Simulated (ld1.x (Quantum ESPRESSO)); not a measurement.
**Pseudopotential generation for Se: TM, PBE**

Do these settings give a usable potential? It is generated, then checked for transferability, scattering, ghosts and hardness.

Program: ld1.x (Quantum ESPRESSO) 7.5. Reference atom: PBE, scalar-relativistic, spherical and spin-unpolarised. All values are calculated.

### 1 The atom and the settings

The settings as typed:

```json
{
 "element": "selenium (Se, Z = 34)",
 "type": "norm-conserving Troullier–Martins (Kleinman–Bylander form)",
 "frozen core": "[Ar]",
 "valence charge": "16",
 "reference configuration": "3d10 4s2 4p4",
 "partial waves": "4s (bound): rc 1.15 bohr; 4p (bound): rc 1.75 bohr; 4f channel at 0.3 Ry: rc 1.40 bohr; 3d (bound): rc 0.65 bohr",
 "local potential": "the d channel",
 "core correction": "not asked for"
}
```

### 2 Generation

The input, Se.in:

```
 &input
   title='Se', zed=34., rel=1, dft='PBE', iswitch=3,
   config='[Ar] 3d10 4s2 4p4 4f-2',
   nld=4, rlderiv=1.90, eminld=-6.0, emaxld=5.0, deld=0.02
 /
 &inputp
   pseudotype=2, tm=.true., lloc=2,
   nlcc=.false.,
   file_pseudopw='Se.UPF', file_wfcaegen='ae.wfc', file_wfcncgen='nc.wfc', file_beta='beta', file_chi='chi'
 /
4
4S  1  0   2.00   0.00  1.15  1.15  0.0
4P  2  1   4.00   0.00  1.75  1.75  0.0
4F  4  3  -2.00   0.30  1.40  1.40  0.0
3D  3  2  10.00   0.00  0.65  0.65  0.0
 &test
   configts(1)='3d10 4s2 4p4'
 /
```

Command:

```bash
$ ld1.x < Se.in > Se.out
```

The output, Se.out (without the banner and most projector matrices):

```text
     Program LD1 v.7.5
     --------------------------- All-electron run ----------------------------

     Se
     scalar relativistic calculation

     atomic number is 34.00
     dft =PBE   lsd =0 sic =0 latt =0  beta=0.20 tr2=1.0E-14
     Exchange-correlation= PBE
                           (   1   4   3   4   0   0   0)
     mesh =1211 r(mesh) =  99.34906 a.u. xmin = -7.00 dx = 0.01250
     1 Ry =  13.60569312 eV, c = 137.03599908

     n l     nl                  e(Ry)          e(Ha)          e(eV)
     1 0     1S 1( 2.00)      -919.1109      -459.5554    -12505.1404
     2 0     2S 1( 2.00)      -118.1270       -59.0635     -1607.1992
     2 1     2P 1( 6.00)      -103.8987       -51.9494     -1413.6139
     3 0     3S 1( 2.00)       -15.6929        -7.8465      -213.5132
     3 1     3P 1( 6.00)       -11.2438        -5.6219      -152.9802
     3 2     3D 1(10.00)        -3.9046        -1.9523       -53.1252
     4 0     4S 1( 2.00)        -1.2706        -0.6353       -17.2871
     4 1     4P 1( 4.00)        -0.4786        -0.2393        -6.5114

     final scf error:  7.2E-15 reached in  37 iterations

     Etot =   -4859.930912 Ry,   -2429.965456 Ha,  -66122.728588 eV

     Ekin =    4959.210068 Ry,    2479.605034 Ha,   67473.490323 eV
     Encl =  -11716.142983 Ry,   -5858.071491 Ha, -159406.246009 eV
     Eh   =    2072.608841 Ry,    1036.304420 Ha,   28199.279851 eV
     Exc  =    -175.606838 Ry,     -87.803419 Ha,   -2389.252753 eV

     normalization and overlap integrals

     s(1S/1S) =  1.000000  <r> =   0.0441  <r2> =    0.0026  r(max) =   0.0287
     s(2S/2S) =  1.000000  <r> =   0.1959  <r2> =    0.0453  r(max) =   0.1651
     s(2P/2P) =  1.000000  <r> =   0.1711  <r2> =    0.0359  r(max) =   0.1318
     s(3S/3S) =  1.000000  <r> =   0.5740  <r2> =    0.3794  r(max) =   0.5021
     s(3P/3P) =  1.000000  <r> =   0.5896  <r2> =    0.4078  r(max) =   0.5021
     s(3D/3D) =  1.000000  <r> =   0.6306  <r2> =    0.4978  r(max) =   0.4544
     s(4S/4S) =  1.000000  <r> =   1.7954  <r2> =    3.7077  r(max) =   1.5085
     s(4P/4P) =  1.000000  <r> =   2.3024  <r2> =    6.2781  r(max) =   1.8196

     ------------------------ End of All-electron run ------------------------

     --------------------- Generating NC pseudopotential ---------------------

      Generating local pot.: lloc=2, matching radius rcloc =   0.6500

      Wfc   4S  rcut= 1.160  Using Troullier-Martins method

      Wfc   4P  rcut= 1.731  Using Troullier-Martins method

      Wfc   4F  rcut= 1.417  Using Troullier-Martins method

     ------------------- End of pseudopotential generation -------------------

     [... the all-electron block is printed once more ...]


     Computing logarithmic derivative in   1.90106
     Computing logarithmic derivative in   1.90106
     Computing the partial wave expansion
     R is outside the sphere for l=    0 j= 0.00
     R is outside the sphere for l=    1 j= 0.00
       no projector for channel:   2
     R is outside the sphere for l=    3 j= 0.00

     ---------------------- Testing the pseudopotential ----------------------

     Se
     scalar relativistic calculation

     atomic number is 34.00   valence charge is 16.00
     dft =PBE   lsd =0 sic =0 latt =0  beta=0.20 tr2=1.0E-14
     mesh =1211 r(mesh) =  99.34906 xmin = -7.00 dx = 0.01250

     n l     nl             e AE (Ry)        e PS (Ry)    De AE-PS (Ry)
     3 2     3D   1(10.00)       -3.90463       -3.90466        0.00003
     1 0     4S   1( 2.00)       -1.27058       -1.27057       -0.00001
     2 1     4P   1( 4.00)       -0.47858       -0.47858        0.00000

     eps = 2.6E-15  iter = 40

     Etot =   -4859.930912 Ry,   -2429.965456 Ha,  -66122.728588 eV
     Etotps =  -261.222332 Ry,    -130.611166 Ha,   -3554.110885 eV

     Ekin =     362.350841 Ry,     181.175421 Ha,    4930.034347 eV
     Encl =    -828.207272 Ry,    -414.103636 Ha,  -11268.333989 eV
     Ehrt =     226.253578 Ry,     113.126789 Ha,    3078.336748 eV
     Ecxc =     -28.427249 Ry,     -14.213625 Ha,    -386.772426 eV
     Epseu=       6.807770 Ry,       3.403885 Ha,      92.624436 eV

     ---------------------- End of pseudopotential test ----------------------
```

Wall time 3.9 s (1 thread, shared host). (Generation and the later configuration tests together.)

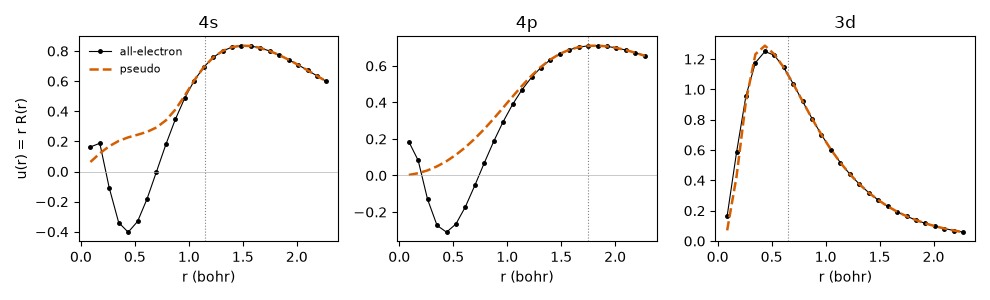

Bound waves of the atom and their pseudo partners (4s, 4p, 3d), with the matching radii dotted. The curves join 26 sampled radii, too few to resolve the innermost nodes.

### 3 Testing the new file in other configurations

The input, Se.test.in:

```
 &input
   title='Se', zed=34., rel=1, dft='PBE', iswitch=2,
   config='[Ar] 3d10 4s2 4p4 4f-2'
 /
 &test
   file_pseudo='Se.UPF', nconf=8,
   configts(1)='3d10 4s2 4p4',
   configts(2)='3d10 4s2 4p3',
   configts(3)='3d10 4s2 4p2',
   configts(4)='3d10 4s2 4p1',
   configts(5)='3d10 4s2 4p3.5',
   configts(6)='3d10 4s0 4p6',
   configts(7)='3d10 4s2 4p0',
   configts(8)='3d10 4s2 4p4.3'
 /
```

Command:

```bash
$ ld1.x < Se.test.in > Se.test.out
```

Se.test.out, the pseudopotential blocks:

```text
     ---------------------- Testing the pseudopotential ----------------------

     Se
     scalar relativistic calculation

     atomic number is 34.00   valence charge is 16.00
     dft =PBE   lsd =0 sic =0 latt =0  beta=0.20 tr2=1.0E-14
     mesh =1211 r(mesh) =  99.34906 xmin = -7.00 dx = 0.01250

     n l     nl             e AE (Ry)        e PS (Ry)    De AE-PS (Ry)
     3 2     3D   1(10.00)       -3.90463       -3.90466        0.00003
     1 0     4S   1( 2.00)       -1.27058       -1.27057       -0.00001
     2 1     4P   1( 4.00)       -0.47858       -0.47858        0.00000

     eps = 6.7E-15  iter = 39

     Etot =   -4859.930912 Ry,   -2429.965456 Ha,  -66122.728588 eV
     Etotps =  -261.222333 Ry,    -130.611166 Ha,   -3554.110897 eV

     Ekin =     362.350840 Ry,     181.175420 Ha,    4930.034329 eV
     Encl =    -828.207272 Ry,    -414.103636 Ha,  -11268.333990 eV
     Ehrt =     226.253578 Ry,     113.126789 Ha,    3078.336753 eV
     Ecxc =     -28.427249 Ry,     -14.213625 Ha,    -386.772427 eV
     Epseu=       6.807771 Ry,       3.403885 Ha,      92.624437 eV

     ---------------------- End of pseudopotential test ----------------------

     ---------------------- Testing the pseudopotential ----------------------

     Se
     scalar relativistic calculation

     atomic number is 34.00   valence charge is 16.00
     dft =PBE   lsd =0 sic =0 latt =0  beta=0.20 tr2=1.0E-14
     mesh =1211 r(mesh) =  99.34906 xmin = -7.00 dx = 0.01250

     n l     nl             e AE (Ry)        e PS (Ry)    De AE-PS (Ry)
     3 2     3D   1(10.00)       -4.67522       -4.66335       -0.01187  !
     1 0     4S   1( 2.00)       -1.97407       -1.97264       -0.00143
     2 1     4P   1( 3.00)       -1.13236       -1.13165       -0.00071

     eps = 5.8E-15  iter = 52

     Etot =   -4859.133820 Ry,   -2429.566910 Ha,  -66111.883602 eV
     Etotps =  -260.425400 Ry,    -130.212700 Ha,   -3543.268075 eV
     dEtot_ae =       0.797092 Ry
     dEtot_ps =       0.796933 Ry,   Delta E=       0.000159 Ry

     Ekin =     361.852052 Ry,     180.926026 Ha,    4923.247976 eV
     Encl =    -816.222870 Ry,    -408.111435 Ha,  -11105.277886 eV
     Ehrt =     214.810328 Ry,     107.405164 Ha,    2922.643402 eV
     Ecxc =     -27.862727 Ry,     -13.931363 Ha,    -379.091707 eV
     Epseu=       6.997816 Ry,       3.498908 Ha,      95.210140 eV

     ---------------------- End of pseudopotential test ----------------------

     ---------------------- Testing the pseudopotential ----------------------

     Se
     scalar relativistic calculation

     atomic number is 34.00   valence charge is 16.00
     dft =PBE   lsd =0 sic =0 latt =0  beta=0.20 tr2=1.0E-14
     mesh =1211 r(mesh) =  99.34906 xmin = -7.00 dx = 0.01250

     n l     nl             e AE (Ry)        e PS (Ry)    De AE-PS (Ry)
     3 2     3D   1(10.00)       -5.57233       -5.53914       -0.03319  !
     1 0     4S   1( 2.00)       -2.76610       -2.76182       -0.00427
     2 1     4P   1( 2.00)       -1.87154       -1.86895       -0.00259

     eps = 7.7E-15  iter = 33

     Etot =   -4857.638255 Ry,   -2428.819128 Ha,  -66091.535400 eV
     Etotps =  -258.931123 Ry,    -129.465562 Ha,   -3522.937400 eV
     dEtot_ae =       2.292657 Ry
     dEtot_ps =       2.291210 Ry,   Delta E=       0.001447 Ry

     Ekin =     361.137666 Ry,     180.568833 Ha,    4913.528256 eV
     Encl =    -802.491377 Ry,    -401.245689 Ha,  -10918.451415 eV
     Ehrt =     202.437556 Ry,     101.218778 Ha,    2754.303263 eV
     Ecxc =     -27.224667 Ry,     -13.612334 Ha,    -370.410470 eV
     Epseu=       7.209700 Ry,       3.604850 Ha,      98.092966 eV

     ---------------------- End of pseudopotential test ----------------------

     ---------------------- Testing the pseudopotential ----------------------

     Se
     scalar relativistic calculation

     atomic number is 34.00   valence charge is 16.00
     dft =PBE   lsd =0 sic =0 latt =0  beta=0.20 tr2=1.0E-14
     mesh =1211 r(mesh) =  99.34906 xmin = -7.00 dx = 0.01250

     n l     nl             e AE (Ry)        e PS (Ry)    De AE-PS (Ry)
     3 2     3D   1(10.00)       -6.57383       -6.50668       -0.06715  !
     1 0     4S   1( 2.00)       -3.62504       -3.61570       -0.00934  !
     2 1     4P   1( 1.00)       -2.67637       -2.66963       -0.00675  !

     eps = 4.6E-15  iter = 31

     Etot =   -4855.369484 Ry,   -2427.684742 Ha,  -66060.667194 eV
     Etotps =  -256.666405 Ry,    -128.333202 Ha,   -3492.124335 eV
     dEtot_ae =       4.561428 Ry
     dEtot_ps =       4.555928 Ry,   Delta E=       0.005500 Ry

     Ekin =     360.229868 Ry,     180.114934 Ha,    4901.177038 eV
     Encl =    -787.454246 Ry,    -393.727123 Ha,  -10713.860820 eV
     Ehrt =     189.647124 Ry,      94.823562 Ha,    2580.280565 eV
     Ecxc =     -26.556015 Ry,     -13.278007 Ha,    -361.312989 eV
     Epseu=       7.466865 Ry,       3.733432 Ha,     101.591871 eV

     ---------------------- End of pseudopotential test ----------------------

     ---------------------- Testing the pseudopotential ----------------------

     Se
     scalar relativistic calculation

     atomic number is 34.00   valence charge is 16.00
     dft =PBE   lsd =0 sic =0 latt =0  beta=0.20 tr2=1.0E-14
     mesh =1211 r(mesh) =  99.34906 xmin = -7.00 dx = 0.01250

     n l     nl             e AE (Ry)        e PS (Ry)    De AE-PS (Ry)
     3 2     3D   1(10.00)       -4.27213       -4.26725       -0.00488
     1 0     4S   1( 2.00)       -1.60936       -1.60879       -0.00057
     2 1     4P   1( 3.50)       -0.79310       -0.79285       -0.00025

     eps = 6.3E-15  iter = 34

     Etot =   -4859.614169 Ry,   -2429.807084 Ha,  -66118.419074 eV
     Etotps =  -260.905592 Ry,    -130.452796 Ha,   -3549.801425 eV
     dEtot_ae =       0.316743 Ry
     dEtot_ps =       0.316740 Ry,   Delta E=       0.000003 Ry

     Ekin =     362.130445 Ry,     181.065222 Ha,    4927.035704 eV
     Encl =    -822.468849 Ry,    -411.234425 Ha,  -11190.258768 eV
     Ehrt =     220.690464 Ry,     110.345232 Ha,    3002.646729 eV
     Ecxc =     -28.157272 Ry,     -14.078636 Ha,    -383.099196 eV
     Epseu=       6.899620 Ry,       3.449810 Ha,      93.874106 eV

     ---------------------- End of pseudopotential test ----------------------

     ---------------------- Testing the pseudopotential ----------------------

     Se
     scalar relativistic calculation

     atomic number is 34.00   valence charge is 16.00
     dft =PBE   lsd =0 sic =0 latt =0  beta=0.20 tr2=1.0E-14
     mesh =1211 r(mesh) =  99.34906 xmin = -7.00 dx = 0.01250

     n l     nl             e AE (Ry)        e PS (Ry)    De AE-PS (Ry)
     3 2     3D   1(10.00)       -4.13339       -4.15093        0.01754  !
     1 0     4S   1( 0.00)       -1.38798       -1.38771       -0.00027
     2 1     4P   1( 6.00)       -0.56637       -0.56566       -0.00071

     eps = 5.4E-15  iter = 22

     Etot =   -4858.316587 Ry,   -2429.158293 Ha,  -66100.764575 eV
     Etotps =  -259.607872 Ry,    -129.803936 Ha,   -3532.145043 eV
     dEtot_ae =       1.614325 Ry
     dEtot_ps =       1.614460 Ry,   Delta E=      -0.000135 Ry

     Ekin =     365.031234 Ry,     182.515617 Ha,    4966.502951 eV
     Encl =    -823.674331 Ry,    -411.837166 Ha,  -11206.660186 eV
     Ehrt =     223.167604 Ry,     111.583802 Ha,    3036.349941 eV
     Ecxc =     -28.218441 Ry,     -14.109220 Ha,    -383.931446 eV
     Epseu=       4.086061 Ry,       2.043031 Ha,      55.593696 eV

     ---------------------- End of pseudopotential test ----------------------

     ---------------------- Testing the pseudopotential ----------------------

     Se
     scalar relativistic calculation

     atomic number is 34.00   valence charge is 16.00
     dft =PBE   lsd =0 sic =0 latt =0  beta=0.20 tr2=1.0E-14
     mesh =1211 r(mesh) =  99.34906 xmin = -7.00 dx = 0.01250

     n l     nl             e AE (Ry)        e PS (Ry)    De AE-PS (Ry)
     3 2     3D   1(10.00)       -7.66598       -7.54597       -0.12000  !
     1 0     4S   1( 2.00)       -4.53649       -4.51774       -0.01875  !
     2 1     4P   1( 0.00)       -3.53323       -3.51720       -0.01602  !

     eps = 9.4E-15  iter = 48

     Etot =   -4852.269044 Ry,   -2426.134522 Ha,  -66018.483566 eV
     Etotps =  -253.576239 Ry,    -126.788120 Ha,   -3450.080497 eV
     dEtot_ae =       7.661868 Ry
     dEtot_ps =       7.646093 Ry,   Delta E=       0.015775 Ry

     Ekin =     359.152821 Ry,     179.576410 Ha,    4886.523062 eV
     Encl =    -771.499212 Ry,    -385.749606 Ha,  -10496.781522 eV
     Ehrt =     176.821525 Ry,      88.410762 Ha,    2405.779402 eV
     Ecxc =     -25.900169 Ry,     -12.950085 Ha,    -352.389755 eV
     Epseu=       7.848796 Ry,       3.924398 Ha,     106.788316 eV

     ---------------------- End of pseudopotential test ----------------------

     ---------------------- Testing the pseudopotential ----------------------

     Se
     scalar relativistic calculation

     atomic number is 34.00   valence charge is 16.00
     dft =PBE   lsd =0 sic =0 latt =0  beta=0.20 tr2=1.0E-14
     mesh =1211 r(mesh) =  99.34906 xmin = -7.00 dx = 0.01250

     n l     nl             e AE (Ry)        e PS (Ry)    De AE-PS (Ry)
     3 2     3D   1(10.00)       -3.70386       -3.70592        0.00206
     1 0     4S   1( 2.00)       -1.08231       -1.08251        0.00020
     2 1     4P   1( 4.30)       -0.30396       -0.30403        0.00007

     eps = 6.3E-15  iter = 35

     Etot =   -4860.047981 Ry,   -2430.023990 Ha,  -66124.321392 eV
     Etotps =  -261.339433 Ry,    -130.669717 Ha,   -3555.704127 eV
     dEtot_ae =      -0.117069 Ry
     dEtot_ps =      -0.117100 Ry,   Delta E=       0.000031 Ry

     Ekin =     362.452604 Ry,     181.226302 Ha,    4931.418896 eV
     Encl =    -831.361996 Ry,    -415.680998 Ha,  -11311.256196 eV
     Ehrt =     229.386337 Ry,     114.693168 Ha,    3120.960102 eV
     Ecxc =     -28.573938 Ry,     -14.286969 Ha,    -388.768229 eV
     Epseu=       6.757561 Ry,       3.378780 Ha,      91.941301 eV

     ---------------------- End of pseudopotential test ----------------------
```

Energies count from the reference configuration 3d10 4s2 4p4; the error is all-electron less pseudo. The frozen-core shift comes from a second all-electron run, not shown, with the core orbitals held at their reference shape; it is that run's ΔE less the relaxed one.

| valence configuration | charge | ΔE all-electron (eV) | error AE − PS (meV) | frozen-core shift (meV) |
| --- | --- | --- | --- | --- |
| 3d10 4s2 4p3 | +1 | 10.845 | +2.2 | +1.1 |
| 3d10 4s2 4p2 | +2 | 31.193 | +20 | +4.0 |
| 3d10 4s2 4p1 | +3 | 62.061 | +75 | +10 |
| 3d10 4s2 4p3.5 | +0.5 | 4.310 | 0.0 | +0.4 |
| 3d10 4s0 4p6 | 0 | 21.964 | -1.8 | +2.0 |
| 3d10 4s2 4p0 | +4 | 104.245 | +215 | +23 |
| 3d10 4s2 4p4.3 | -0.3 | -1.593 | +0.4 | -0.1 |

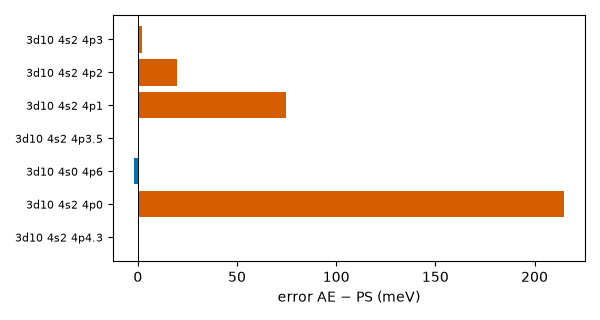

Error of the potential in each test configuration.

### 4 Scattering by logarithmic derivatives

Taken from the files of the generation run. The phase is arctan(r·u′/u) with u = r·R, unwrapped, with energies in Ry. A pole is an energy at which the radial function vanishes at the test radius. The pseudo phase is shifted by a multiple of π to meet the all-electron one at the reference energy. Levels narrower than the energy grid can be missing from the poles. The last column is the largest difference on the grid between −1 and +1 Ry.

| channel | radius (bohr) | reference (Ry) | poles AE | poles PS | window around the reference with phases within 0.05 rad (Ry) | largest difference near zero (rad) |
| --- | --- | --- | --- | --- | --- | --- |
| s | 1.90 | -1.27 | 1.47 | 0.14, 2.09 | below -0.1 | 3.048 |
| p | 1.90 | -0.48 | 3.18 | 2.91 | below 4.5 | 0.007 |
| d | 1.90 | -3.90 | -3.84 | -3.84 | the whole range | 0.004 |
| f | 1.90 | 0.30 | none | none | the whole range | 0.000 |

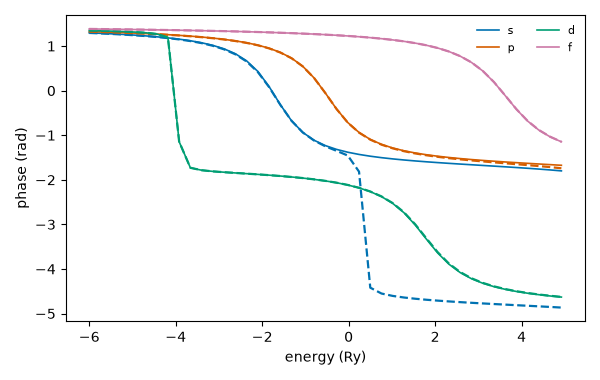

Phases by channel: all-electron solid, pseudo dashed.

### 5 Cutoff and ghost test in a Bessel basis

A separate test, outside the generator: the pseudo-atom's Hamiltonian at the reference potential is diagonalised in spherical Bessel functions j_l(qr) that vanish at 20 bohr, with q² up to the cutoff.

Even at 400 Ry an occupied level stays 11 mRy from its reference, so no cutoffs are read. Ghost test: ghost states, bound below the all-electron valence or empty levels of the same l: s at -761.4 eV, p at -459.9 eV.

### 6 Outcome

| quantity | value |
| --- | --- |
| cutoffs | not determined |
| bound ghosts | s at -761.38 eV, p at -459.86 eV |
| largest test error (AE − PS) | +215 meV, for 3d10 4s2 4p0 |
| largest phase difference near zero energy, channels read | 3.048 rad |

A bound ghost (s, p) makes it unfit for use: electrons can fall into a state that the atom doesn't have. By total energies transferability is fair for so large an energy: the largest error is 215 meV on 104.2 eV, for 3d10 4s2 4p0. That test lies far up in energy; among those under 40 eV, nearer to bonding, the largest error is 20 meV. Freezing the core alone would shift it much less, so the error comes from the pseudisation. Even at 400 Ry an occupied level stays 11 mRy from its reference, so no cutoffs are read. Of the channels read, s scatters worst near zero energy, by up to 3.05 rad. A step near π is an extra or missing state, not a misfit of shape. The pseudo curves have a pole with no partner nearby in the atom's: s at 0.14 Ry. At positive energy that is a spurious or a displaced resonance. All of this concerns the isolated atom, not yet a solid.
